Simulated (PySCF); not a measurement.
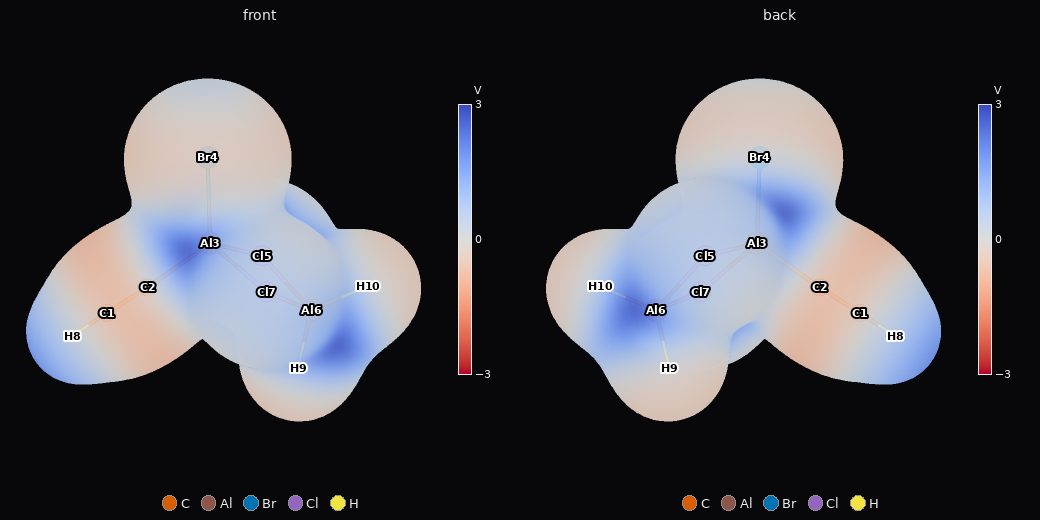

Figure. C2H3Al2BrCl2. The electrostatic potential painted on the density surface at 0.002 e/bohr³, seen from the front and from behind; red is negative and blue positive.

Geometry: GFN2-xTB.

Theory: wB97X-D/def2-SVPD, SCF density, gas phase in PySCF 2.14.0.

The calculation's input:

```
{"job": {"kind": "uv", "xc": "wB97X-D", "basis": "def2-SVPD", "nstates": 8, "ntriplets": 3}, "charge": 0, "multiplicity": 1}
C      2.811505    -0.601952    -1.047026
C      1.903177    -0.399761    -0.273934
Al     0.512222    -0.088996     1.030116
Br     0.875384     0.130907     3.237119
Cl    -1.100915    -1.537072     0.573745
Al    -2.217580     0.047854    -0.426423
Cl    -0.753928     1.535117     0.209974
H      3.593193    -0.776047    -1.733280
H     -2.090296    -0.147402    -1.948773
H     -3.523879     0.283481     0.355955
```

Command:

```sh
OMP_NUM_THREADS=1 python probes_run.py task.json out
```

Describe the electrostatic potential map.

Answer. The most negative region (about −0.7 V) lies over C1 and C2, the most positive (about +2.5 V) over Al3 and Al6. Br4 shows a σ-hole: about +0.3 V at the tip opposite its bond, against about −0.3 V on its flanks.

What dipole moment does the calculation give?

Answer. Its dipole moment is 1.10 D.

Run time: the TDDFT wB97X-D/def2-SVPD run behind this (10 atoms in its input) needed 1.7 min on one thread of Arm Neoverse N1, with a peak memory of 0.92 GiB. The host was shared with other jobs.
